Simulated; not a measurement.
# SnC2: one candidate of a structure search, part 3 of 3

Where does this trial cell of SnC2 go when cell and atoms are let free?

DFT PBE, scalar-relativistic, plane waves, PAW.

## Step 4: Final relaxation

The end of the coarse run is made exact in the group found at a tolerance of 0.06 Å and reduced to its primitive cell.

Contents of input.yaml:

```yaml
crystal:
  lattice:
    - [0.0, 3.3933704502, 3.3933704502]
    - [3.3933704502, 0.0, 3.3933704502]
    - [3.3933704502, 3.3933704502, 0.0]
  atoms:
    - { symbol: Sn, position: [0.5, 0.5, 0.5] }
    - { symbol: Sn, position: [0.75, 0.75, 0.75] }
    - { symbol: C, position: [0.125, 0.125, 0.125] }
    - { symbol: C, position: [0.625, 0.125, 0.125] }
    - { symbol: C, position: [0.125, 0.125, 0.625] }
    - { symbol: C, position: [0.125, 0.625, 0.125] }
basis:
  ecutwfc: 420
kpoints:
  mp_grid: { grid: [10, 10, 10] }
hamiltonian:
  xc: pbe
scf:
  occupations: { method: gaussian, width: 0.1 }
output:
  forces: true
  stress: true
  eigenvalues: true
  write_density: true
  write_potential: true
  elf: true
  volumetric_format: npy
relax:
  adjacent_minimum: "off"
  f_tol: 0.01
  max_steps: 80
  cell: { stress_tol: 0.05 }
```

Command:

```
$ dft run input.yaml --threads 1 --pin off --max-ram 2560MiB --backend cpu --events-out ev --progress --plain --runs-dir out
```

Output:

```text
Warning: RAYON_NUM_THREADS=1 ignored (pool sized by the plan → 1); use --threads N
Engine: dft, aarch64-unknown-linux-gnu
Pseudopotentials: kind: paw
Pseudopotential: Sn, paw, valence charge 14, recommended cutoff 420 eV (normal), Sn.paw
Pseudopotential: C, paw, valence charge 4, recommended cutoff 420 eV (normal), C.paw
Functional definition: PBE
  parameter kappa = 0.804
  parameter beta = 0.06672455060314922
  exchange = pbe_x(kappa = kappa, mu = beta*pi^2/3)
  correlation = pbe_c(beta = beta)
Crystal: 6 atoms, lattice volume = 78.149 Å³
Basis set: ecut = 420 eV, 1471 PW (Γ), exchange–correlation on 72×72×72 points (8 copies of the dense FFT grid, shifted against one another)
Bands: 28, of which v1, the nominal top of the filled ones, is band 22 counted from 1 (21 counted from 0)
Symmetry: 48 space group operations
Space group: Fd-3m (ITA 227), of the structure as read, at distance tolerance 4.3e-5 Å
k-points: 47 of 1000
Non-local potential: Sn, projectors of the file, l = 0: 2, l = 1: 2, l = 2: 2, l = 3: 2
Non-local potential: C, projectors of the file, l = 0: 2, l = 1: 2, l = 2: 1
PAW form: soft (Blöchl's): semilocal exchange-correlation on the pseudo side does not see the compensation charge
PAW one-centre angular grid: Sn, 590 points (default); XC on 64 Gauss nodes
PAW one-centre angular grid: C, 110 points (default); XC on 64 Gauss nodes
Initial density: superposition of atomic densities (neutral atoms: chi_scale 0, normalization atom), corrected by the library's trained network
Initial wavefunctions: pseudopotential atomic-orbital guess
Functional: x = pbe(κ = 0.804, μ = 0.2195149727645171), c = pbe(β = 0.06672455060314922)
SCF iter   1: F=—  HF=-13033.647886 eV  |F-HF|=—  |Δ(HF+E_count)|=         —  Δρ=5.69e-3  dr2=1.51e-2  ethr=1.77e-3  ⟨swp⟩=5.2  Hψ=5582  notcnv=0
preconditioner: auto → Kerker (q_TF=auto, 2.479 Å⁻¹)  [metal: Δε(μ)=0.014 eV  Ē_g=14.851 eV  σ=0.100 eV  W_gap=0.08  n_scr=14 (ndim 8)  ℏωp=27.9 eV  f_vac=0.000  D(μ)=2.49/eV (n_scr^D=14)]
SCF iter   2: F=—  HF=-13033.644339 eV  |F-HF|=—  |Δ(HF+E_count)|=   3.55e-3  Δρ=3.10e-3  dr2=4.30e-3  ethr=3.43e-5  ⟨swp⟩=1.0  Hψ=1717  notcnv=0
SCF iter   3: F=—  HF=-13033.643598 eV  |F-HF|=—  |Δ(HF+E_count)|=   7.41e-4  Δρ=4.02e-4  dr2=1.42e-4  ethr=9.77e-6  ⟨swp⟩=2.2  Hψ=1613  notcnv=0
SCF iter   4: F=—  HF=-13033.643546 eV  |F-HF|=—  |Δ(HF+E_count)|=   5.23e-5  Δρ=1.66e-4  dr2=1.77e-5  ethr=3.22e-7  ⟨swp⟩=2.1  Hψ=2234  notcnv=0
SCF iter   5: F=—  HF=-13033.643543 eV  |F-HF|=—  |Δ(HF+E_count)|=   2.92e-6  Δρ=3.69e-5  dr2=4.85e-7  ethr=4.03e-8  ⟨swp⟩=2.0  Hψ=2311  notcnv=0
SCF iter   6: F=-13033.643543 eV  HF=-13033.643543 eV  |F-HF|=2.41e-9  |Δ(HF+E_count)|=   2.38e-7  Δρ=5.66e-6  dr2=1.73e-8  ethr=2.27e-10  ⟨swp⟩=11.5  Hψ=9509  notcnv=0
SCF 1 converged in 6 iterations: F = -13033.643543 eV  dr2 = 1.73e-8
relax step   1: F+E_penalty+E_count = -13033.64354283 eV  Δ(F+E_penalty+E_count) = +0.000e0 eV  max|allowed force component| = 3.855e-17 eV/Å  Δτ_max = 0.0000 Å  P = -1.136 GPa  Ω = 78.149 Å³  (6 SCF iters, dr2 threshold 1.00e-7 eV, accepted)
Crystal: 6 atoms, lattice volume = 76.569 Å³
Basis set: ecut = 420 eV, 1459 PW (Γ), exchange–correlation on 72×72×72 points (8 copies of the dense FFT grid, shifted against one another)
Initial density: handed on by an earlier stage of this run
Initial wavefunctions: those handed on with the density
iter 1 solved again at ethr=1.17e-6 eV; its pass at ethr=3.10e-3 eV (dr2=5.13e-4 eV) is discarded
SCF iter   1: F=—  HF=-13033.647454 eV  |F-HF|=—  |Δ(HF+E_count)|=         —  Δρ=8.52e-4  dr2=6.50e-4  ethr=1.17e-6  ⟨swp⟩=3.1  Hψ=7503  notcnv=0
preconditioner: auto → Kerker (q_TF=auto, 2.488 Å⁻¹)  [metal: Δε(μ)=0.033 eV  Ē_g=14.874 eV  σ=0.100 eV  W_gap=0.18  n_scr=14 (ndim 8)  ℏωp=28.1 eV  f_vac=0.000  D(μ)=2.43/eV (n_scr^D=14)]
SCF iter   2: F=—  HF=-13033.647348 eV  |F-HF|=—  |Δ(HF+E_count)|=   1.05e-4  Δρ=4.56e-4  dr2=1.81e-4  ethr=1.17e-6  ⟨swp⟩=1.4  Hψ=1343  notcnv=0
SCF iter   3: F=—  HF=-13033.647316 eV  |F-HF|=—  |Δ(HF+E_count)|=   3.27e-5  Δρ=7.22e-5  dr2=3.22e-6  ethr=4.12e-7  ⟨swp⟩=2.0  Hψ=1809  notcnv=0
iter 4 did not close the SCF: its close was put off for the readings that it lacked (scf_convergence_deferred on its scf_iter line)
SCF iter   4: F=-13033.647316 eV  HF=-13033.647316 eV  |F-HF|=1.43e-7  |Δ(HF+E_count)|=   3.03e-7  Δρ=1.99e-5  dr2=2.89e-7  ethr=7.31e-9  ⟨swp⟩=2.0  Hψ=1868  notcnv=0
iter 5 did not close the SCF: its close was put off for the readings that it lacked (scf_convergence_deferred on its scf_iter line)
SCF iter   5: F=-13033.647316 eV  HF=-13033.647316 eV  |F-HF|=7.22e-10  |Δ(HF+E_count)|=   4.67e-8  Δρ=3.54e-6  dr2=5.98e-9  ethr=6.57e-10  ⟨swp⟩=2.1  Hψ=1800  notcnv=0
SCF iter   6: F=-13033.647316 eV  HF=-13033.647316 eV  |F-HF|=7.57e-10  |Δ(HF+E_count)|=  9.17e-10  Δρ=8.44e-7  dr2=9.51e-10  ethr=1.36e-11  ⟨swp⟩=5.2  Hψ=7253  notcnv=0
SCF 2 converged in 6 iterations: F = -13033.647316 eV  dr2 = 9.51e-10
relax step   2: F+E_penalty+E_count = -13033.64731589 eV  Δ(F+E_penalty+E_count) = -3.773e-3 eV  max|allowed force component| = 1.079e-16 eV/Å  Δτ_max = 0.0000 Å  P = +1.003 GPa  Ω = 76.569 Å³  energy of the carried Pulay correction = +2.919e-3 eV  (6 SCF iters, dr2 threshold 6.00e-7 eV, accepted)
Crystal: 6 atoms, lattice volume = 77.302 Å³
iter 1 solved again at ethr=3.74e-7 eV; its pass at ethr=3.10e-3 eV (dr2=1.65e-4 eV) is discarded
SCF iter   1: F=—  HF=-13033.648214 eV  |F-HF|=—  |Δ(HF+E_count)|=         —  Δρ=4.03e-4  dr2=1.50e-4  ethr=3.74e-7  ⟨swp⟩=2.6  Hψ=7252  notcnv=0
preconditioner: auto → Kerker (q_TF=auto, 2.484 Å⁻¹)  [metal: Δε(μ)=0.012 eV  Ē_g=14.852 eV  σ=0.100 eV  W_gap=0.07  n_scr=14 (ndim 8)  ℏωp=28.0 eV  f_vac=0.000  D(μ)=2.45/eV (n_scr^D=14)]
SCF iter   2: F=—  HF=-13033.648192 eV  |F-HF|=—  |Δ(HF+E_count)|=   2.18e-5  Δρ=2.12e-4  dr2=4.01e-5  ethr=3.40e-7  ⟨swp⟩=1.1  Hψ=1324  notcnv=0
SCF iter   3: F=—  HF=-13033.648184 eV  |F-HF|=—  |Δ(HF+E_count)|=   8.34e-6  Δρ=3.19e-5  dr2=6.20e-7  ethr=9.11e-8  ⟨swp⟩=2.0  Hψ=1702  notcnv=0
iter 4 did not close the SCF: its close was put off for the readings that it lacked (scf_convergence_deferred on its scf_iter line)
SCF iter   4: F=-13033.648184 eV  HF=-13033.648184 eV  |F-HF|=5.18e-9  |Δ(HF+E_count)|=   8.29e-8  Δρ=6.06e-6  dr2=2.17e-8  ethr=1.41e-9  ⟨swp⟩=2.6  Hψ=2293  notcnv=0
iter 5 did not close the SCF: its close was put off for the readings that it lacked (scf_convergence_deferred on its scf_iter line)
SCF iter   5: F=-13033.648184 eV  HF=-13033.648184 eV  |F-HF|=1.55e-10  |Δ(HF+E_count)|=   1.89e-9  Δρ=1.73e-6  dr2=1.35e-9  ethr=4.94e-11  ⟨swp⟩=2.9  Hψ=2352  notcnv=0
SCF iter   6: F=-13033.648184 eV  HF=-13033.648184 eV  |F-HF|=9.82e-11  |Δ(HF+E_count)|=  3.18e-10  Δρ=3.24e-7  dr2=1.52e-10  ethr=3.07e-12  ⟨swp⟩=4.5  Hψ=6645  notcnv=0
SCF 3 converged in 6 iterations: F = -13033.648184 eV  dr2 = 1.52e-10
relax step   3: F+E_penalty+E_count = -13033.64818375 eV  Δ(F+E_penalty+E_count) = -8.679e-4 eV  max|allowed force component| = 1.172e-16 eV/Å  Δτ_max = 0.0000 Å  P = -0.019 GPa  Ω = 77.302 Å³  energy of the carried Pulay correction = +1.558e-3 eV  (6 SCF iters, dr2 threshold 6.00e-7 eV, accepted)
Basis set: ecut = 420 eV, 1459 PW (Γ), exchange–correlation on 64×64×64 points (8 copies of the dense FFT grid, shifted against one another)
Initial wavefunctions: pseudopotential atomic-orbital guess (no wavefunctions were taken with the density)
iter 1 solved again at ethr=1.17e-7 eV; its pass at ethr=3.10e-3 eV (dr2=5.14e-5 eV) is discarded
SCF iter   1: F=—  HF=-13033.646616 eV  |F-HF|=—  |Δ(HF+E_count)|=         —  Δρ=3.81e-5  dr2=2.00e-7  ethr=1.17e-7  ⟨swp⟩=3.1  Hψ=8795  notcnv=0
preconditioner: auto → Kerker (q_TF=auto, 2.484 Å⁻¹)  [metal: Δε(μ)=0.013 eV  Ē_g=14.848 eV  σ=0.100 eV  W_gap=0.07  n_scr=14 (ndim 8)  ℏωp=28.0 eV  f_vac=0.000  D(μ)=2.45/eV (n_scr^D=14)]
SCF iter   2: F=—  HF=-13033.646605 eV  |F-HF|=—  |Δ(HF+E_count)|=   1.07e-5  Δρ=2.03e-5  dr2=4.50e-8  ethr=4.54e-10  ⟨swp⟩=2.4  Hψ=2352  notcnv=0
SCF iter   3: F=—  HF=-13033.646605 eV  |F-HF|=—  |Δ(HF+E_count)|=   1.59e-7  Δρ=2.32e-6  dr2=1.13e-9  ethr=1.02e-10  ⟨swp⟩=2.0  Hψ=1890  notcnv=0
iter 4 did not close the SCF: its close was put off for the readings that it lacked (scf_convergence_deferred on its scf_iter line)
SCF iter   4: F=-13033.646605 eV  HF=-13033.646605 eV  |F-HF|=3.46e-11  |Δ(HF+E_count)|=   1.61e-9  Δρ=2.28e-7  dr2=1.41e-11  ethr=2.56e-12  ⟨swp⟩=2.0  Hψ=2360  notcnv=0
iter 5 did not close the SCF: its close was put off for the readings that it lacked (scf_convergence_deferred on its scf_iter line)
SCF iter   5: F=-13033.646605 eV  HF=-13033.646605 eV  |F-HF|=1.82e-12  |Δ(HF+E_count)|=  2.00e-11  Δρ=7.71e-8  dr2=3.58e-12  ethr=1.00e-12  ⟨swp⟩=1.0  Hψ=1316  notcnv=0
iter 6 did not close the SCF: its close was put off for the readings that it lacked (scf_convergence_deferred on its scf_iter line)
SCF iter   6: F=-13033.646605 eV  HF=-13033.646605 eV  |F-HF|=7.28e-12  |Δ(HF+E_count)|=  5.46e-12  Δρ=1.70e-8  dr2=1.93e-13  ethr=1.00e-12  ⟨swp⟩=1.0  Hψ=1316  notcnv=0
iter 7 did not close the SCF: its close was put off for the readings that it lacked (scf_convergence_deferred on its scf_iter line)
SCF iter   7: F=-13033.646605 eV  HF=-13033.646605 eV  |F-HF|=3.64e-12  |Δ(HF+E_count)|=  7.28e-12  Δρ=2.27e-9  dr2=2.81e-15  ethr=1.00e-12  ⟨swp⟩=1.0  Hψ=1316  notcnv=0
SCF iter   8: F=-13033.646605 eV  HF=-13033.646605 eV  |F-HF|=1.82e-12  |Δ(HF+E_count)|=  1.82e-12  Δρ=5.51e-10  dr2=3.31e-16  ethr=1.00e-12  ⟨swp⟩=3.0  Hψ=4086  notcnv=0
SCF 4 converged in 8 iterations: F = -13033.646605 eV  dr2 = 3.31e-16
relax step   4: F+E_penalty+E_count = -13033.64660549 eV  Δ(F+E_penalty+E_count) = +1.578e-3 eV  max|allowed force component| = 1.018e-16 eV/Å  Δτ_max = 0.0000 Å  P = -0.036 GPa  Ω = 77.302 Å³  stress off target by 3.63e-2 GPa  SCF on the basis re-selected at this cell (its energy is not comparable with the rows above)  (8 SCF iters)
basis re-selected at this cell: Δ(F+E_penalty+E_count) = +1.578e-3 eV, ΔP = -0.017 GPa vs the last step (what re-selecting the basis moved, of the pressure what is left beyond the Pulay correction that the steps carried, after the strain that the cell walked since its last selection, with what the two solves' SCF thresholds leave and, on support functions, any second-order correction that the steps lacked; it is no measure of the basis error at this ecutwfc). The dense FFT grid was sized anew with the basis: this SCF ran on 32×32×32 points, the steps before it on 36×36×36, so part of this shift can come from that change (see relax.cell in the input reference). This SCF's stress stands 3.63e-2 GPa from its target on what of the cell is left free (relax.cell.stress_tol is 5.00e-2 GPa) and its largest allowed force component is 1.02e-16 eV/Å (relax.f_tol is 1.00e-2 eV/Å): within both
SCF converged after 8 iterations
Free energy (F): -13033.646605 eV
Harris-Foulkes:  -13033.646605 eV  (|F-HF|=1.82e-12)
Internal energy: -13033.634333 eV  (E = F + TS)
E sigma→0 (E₀):  -13033.640469 eV
Entropy (-TS):   -0.012272 eV (-2.045 meV/atom)
Fermi energy:    11.445236 eV
--- Per-component energies (eV) ---
  E_band       = -65.598903
  E_kinetic    = 678.564599
  E_local      = -1704.001510  (includes V_loc(G=0)·N_el)
  E_nonlocal   = 49.207998
  E_hartree    = 1025.539156
  E_xc         = -949.144377
  E_vxc        = -418.908303  (∫ρ·V_xc dr)
  E_paw        = -8658.481500  (= ΣΔE_a)
  E_vpaw       = -721.540003  (= ΣTr[D̂ρ^β])
  E_aug_tail   = 0.000004  (compensation charges beyond the density's cutoff)
  E_ewald      = -3475.318704
  E_smearing   = -0.012272  (= −TS)
  E_closure    = -0.000000  (closes the sum)
  Σ components = -13033.646605   (vs F -13033.646605, Δ=0.00e0)
--- Forces (eV/Å), atoms counted from 1 ---
  atom   1  Sn     0.00000000     0.00000000     0.00000000
  atom   2  Sn    -0.00000000    -0.00000000    -0.00000000
  atom   3  C      0.00000000    -0.00000000     0.00000000
  atom   4  C      0.00000000    -0.00000000    -0.00000000
  atom   5  C      0.00000000    -0.00000000    -0.00000000
  atom   6  C      0.00000000    -0.00000000    -0.00000000
  max |Σ_I F_I| component: 5.55e-17 eV/Å
--- Stress (GPa, compression-positive) ---
       -0.036306      -0.000000      -0.000000
       -0.000000      -0.036306      -0.000000
       -0.000000      -0.000000      -0.036306
  P = ⅓ Tr σ = -0.0363 GPa (-0.363 kbar)
--- Band table (eV; the first three rows and the last of 47) ---
  k-point 0: bands = ["-10.3287", "-10.3287", "-10.3287", "-10.2820", "-10.2820", "-10.0601", "-10.0601", "-10.0601", "-10.0394", "-10.0394", "-3.3042", "3.8021", "3.8021", "3.8021", "5.2668", "5.5364", "6.7024", "6.7024", "6.7024", "9.0728", "9.0728", "10.1245", "10.9106", "10.9106", "10.9106", "14.5239", "14.5239", "14.5239"]
  k-point 1: bands = ["-10.3346", "-10.3346", "-10.3266", "-10.2737", "-10.2737", "-10.0677", "-10.0677", "-10.0625", "-10.0331", "-10.0331", "-3.2165", "3.2402", "3.7555", "3.7555", "4.9210", "5.9396", "6.8070", "6.8070", "7.3080", "8.7684", "8.7684", "9.3240", "11.4184", "11.4184", "12.0639", "14.3371", "14.3371", "14.5336"]
  k-point 2: bands = ["-10.3440", "-10.3440", "-10.3214", "-10.2587", "-10.2587", "-10.0795", "-10.0795", "-10.0687", "-10.0244", "-10.0244", "-2.9548", "2.1689", "3.6521", "3.6521", "4.4981", "6.7016", "6.9409", "6.9409", "7.7242", "8.4917", "8.4917", "9.2927", "12.4168", "12.4168", "13.6158", "13.7618", "13.7618", "14.5588"]
  k-point 46: bands = ["-10.3799", "-10.3799", "-10.2294", "-10.2294", "-10.1666", "-10.1666", "-10.1292", "-10.1292", "-9.9891", "-9.9891", "-0.3031", "-0.3031", "1.3627", "1.3627", "5.2224", "5.2224", "7.5623", "7.5623", "10.6725", "10.6725", "11.0746", "11.0746", "12.2186", "12.2186", "13.1758", "13.1758", "14.5078", "14.5078"]
--- Relaxed structure (3 steps of the walk, 3 accepted, 1 SCFs on fresh bases) ---
  F+E_penalty+E_count = -13033.64660549 eV   max|allowed force component| = 1.018e-16 eV/Å   (the final SCF, on the basis selected at the relaxed cell)
  cell:  # Å, volume = 77.3023 Å³
    - [-2.4203017156254052e-34, 3.3810692110698266, 3.3810692110698266]
    - [3.3810692110698266, -3.630452573438107e-34, 3.3810692110698266]
    - [3.3810692110698266, 3.3810692110698266, -1.4649194594574818e-34]
  atoms:
    - { symbol: Sn, position: [0.5, 0.5, 0.5] }
    - { symbol: Sn, position: [0.75, 0.75, 0.75] }
    - { symbol: C, position: [0.125, 0.125, 0.125] }
    - { symbol: C, position: [0.6249999999999998, 0.125, 0.125] }
    - { symbol: C, position: [0.125, 0.125, 0.6249999999999998] }
    - { symbol: C, position: [0.125, 0.6249999999999998, 0.125] }
```

Run time: 31 s. Hardware: 1 thread of Arm Neoverse V1, shared host; peak memory 0.4 GiB.

Relaxation path:

| step | E - E(step 1) (eV/cell) | largest force component (eV/Å) | pressure (GPa) | volume (Å³) |
| --- | --- | --- | --- | --- |
| 1 | 0.0000 | 0.0000 | -1.14 | 78.15 |
| 2 | -0.0038 | 0.0000 | 1.00 | 76.57 |
| 3 | -0.0046 | 0.0000 | -0.02 | 77.30 |
| 4 | -0.0031 | 0.0000 | -0.04 | 77.30 |

Step 1 is the start. Step 4 repeats the geometry before it on a plane-wave basis chosen anew for that cell, so its energy need not be comparable with the rows above.

Lengths and angles in the start's conventional setting:

|  | before | after | change |
| --- | --- | --- | --- |
| a (Å) | 6.787 | 6.762 | -0.4 % |
| b (Å) | 6.787 | 6.762 | -0.4 % |
| c (Å) | 6.787 | 6.762 | -0.4 % |
| volume (Å³/atom) | 13.02 | 12.88 | -1.1 % |
| shortest distance (Å) | 2.399 | 2.391 | -0.4 % |
| space group (0.01 Å) | Fd-3m | Fd-3m | same |

The run keeps the 48 symmetry operations of the start, so it could not have lowered the symmetry.

Axes a, b and c in the maps are those of this run's conventional cell (a, b, c = 6.762, 6.762, 6.762 Å).

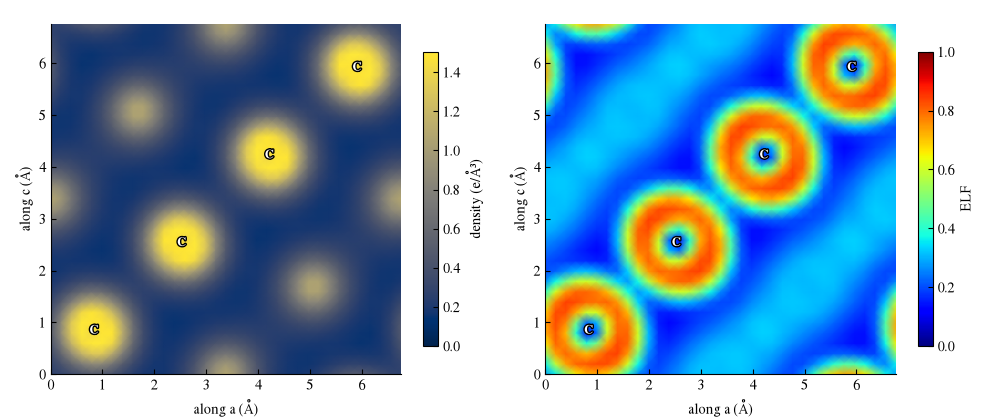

Density (left) and ELF (right) in a lattice plane of the grid's cell (edges 6.76 and 6.76 Å, at 0.125 of the third edge), which holds C. Only atoms in the plane are labelled. Both are smooth fields of the valence electrons: close to the nuclei they are not physical.

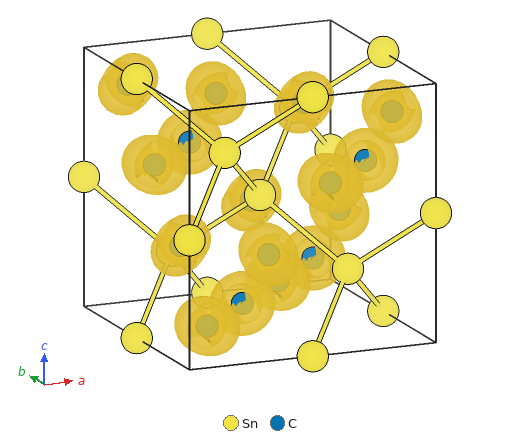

Surface of ELF = 0.78, drawn in one cell.

Outside the cores ELF peaks at 0.84 beside C, off the lines to its neighbours, 0.7 Å from C.

## Step 5: Changing settings: basis.precision f64, xc revpbe, eigensolver.kind davidson, ecutwfc left out

Contents of input.yaml:

```yaml
crystal:
  lattice:
    - [0.0, 3.3810692111, 3.3810692111]
    - [3.3810692111, 0.0, 3.3810692111]
    - [3.3810692111, 3.3810692111, 0.0]
  atoms:
    - { symbol: Sn, position: [0.5, 0.5, 0.5] }
    - { symbol: Sn, position: [0.75, 0.75, 0.75] }
    - { symbol: C, position: [0.125, 0.125, 0.125] }
    - { symbol: C, position: [0.625, 0.125, 0.125] }
    - { symbol: C, position: [0.125, 0.125, 0.625] }
    - { symbol: C, position: [0.125, 0.625, 0.125] }
basis:
  precision: f64
kpoints:
  mp_grid: { grid: [10, 10, 10] }
hamiltonian:
  xc: revpbe
scf:
  occupations: { method: gaussian, width: 0.1 }
  eigensolver: { kind: davidson }
output:
  forces: true
  eigenvalues: true
  stress: true
```

Command:

```
$ dft run input.yaml --threads 1 --pin off --max-ram 2560MiB --backend cpu --events-out ev --progress --plain --runs-dir out
```

Output (excerpt; [...] marks lines left out):

```text
Warning: RAYON_NUM_THREADS=1 ignored (pool sized by the plan → 1); use --threads N
[...]
[... 3 set-up lines as earlier in the session ...]
Functional definition: revPBE
[...]
Crystal: 6 atoms, lattice volume = 77.302 Å³
[...]
  atom   3  C      0.00000000    -0.00000000     0.00000000
  atom   4  C      0.00000000    -0.00000000    -0.00000000
  atom   5  C      0.00000000    -0.00000000    -0.00000000
  atom   6  C      0.00000000    -0.00000000     0.00000000
[...]
--- Stress (GPa, compression-positive) ---
        1.755389       0.000000      -0.000000
       -0.000000       1.755389      -0.000000
       -0.000000      -0.000000       1.755389
  P = ⅓ Tr σ = 1.7554 GPa (17.554 kbar)
--- Band table (eV; the first three rows and the last of 47) ---
[... band rows left out ...]
[...]
```

Wall time 8.7 s (1 thread of Arm Neoverse V1, shared host); peak memory 0.35 GiB.

```csv
run,ending,energy change,pressure (GPa),gap (eV),force (eV/Å),cycles,time
step 4,converged,-,0.0,0.00,0.00,-,31 s
variant,converged,not comparable,1.8,0.00,0.00,6,8.7 s
```

A change of functional puts the total energy on another scale; the pressure goes from 0.0 to 1.8 GPa. At this fixed cell a higher pressure means that this functional prefers a larger volume than the reference.

## Step 6: Outcome

The summary covers parts 1 to 3. Changes of volume or cell count from the first structure of part 1.

```
                              quantity                                                                      value
symmetry at the end (tolerance 0.05 Å)                                                space group Fd-3m (No. 227)
                     conventional cell  a = 6.762 Å, b = 6.762 Å, c = 6.762 Å, α = 90.00°, β = 90.00°, γ = 90.00°
                                volume                                                              12.88 Å³/atom
     energy over the elements, grey Sn                                                              +3.09 eV/atom
                       gap on the mesh                                                               none (metal)
```

The space group Fd-3m (No. 227) is kept, and the volume per atom shrinks by 35.6 % from the first guess. The formation energy is positive, so the separate elements lie lower. No finished test with a distortion of lower symmetry is shown, so the end may be a saddle point.
